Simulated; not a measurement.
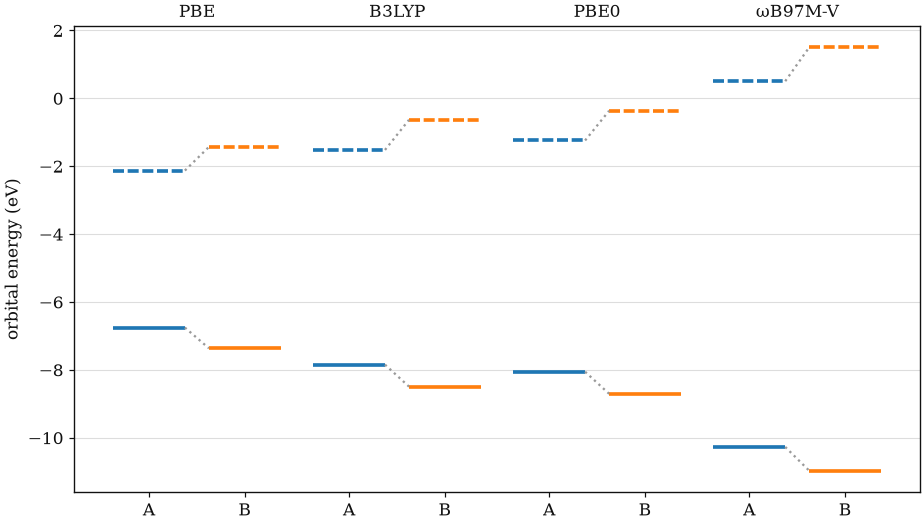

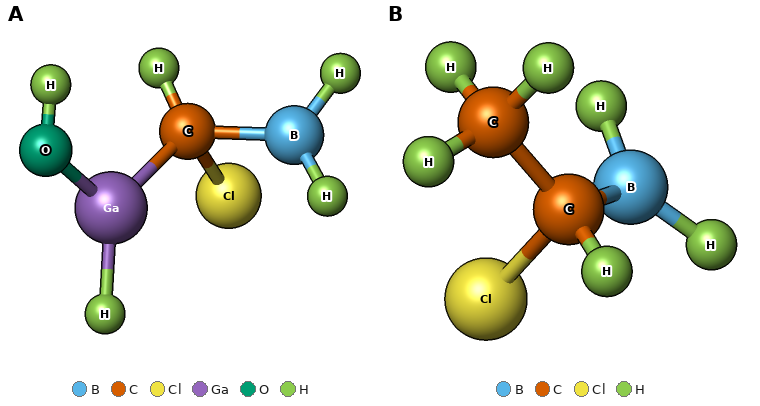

One change: A, CH₅BClGaO (SMILES B[C@@H](Cl)[GaH][OH]), becomes B, C₂H₆BCl (SMILES B[C@@H](C)Cl). GaH₂O (bound through Ga) on C is replaced by CH₃. HOMO (solid) and LUMO (dashed) computed in def2-TZVPP at PBE0-D4/def2-TZVP geometries, both minima by their frequencies, gas phase. Empty levels above zero depend strongly on the basis.

What does the change do to HOMO and LUMO?

PBE: the HOMO falls by 0.61 eV, the LUMO rises by 0.70 eV, and the separation goes from 4.63 to 5.93 eV. B3LYP: the HOMO falls by 0.65 eV, the LUMO rises by 0.89 eV, and the separation goes from 6.33 to 7.86 eV. PBE0: the HOMO falls by 0.65 eV, the LUMO rises by 0.88 eV, and the separation goes from 6.82 to 8.34 eV. ωB97M-V: the HOMO falls by 0.70 eV, the LUMO rises by 1.00 eV, and the separation goes from 10.78 to 12.48 eV.

Do the functionals agree on the effect?

They agree on the direction for both levels; the HOMO shift lies between −0.70 and −0.61 eV and the LUMO shift between 0.70 and 1.00 eV, while the separations themselves differ by up to 6.5 eV between functionals.

Caveats: one conformer of each flexible molecule.
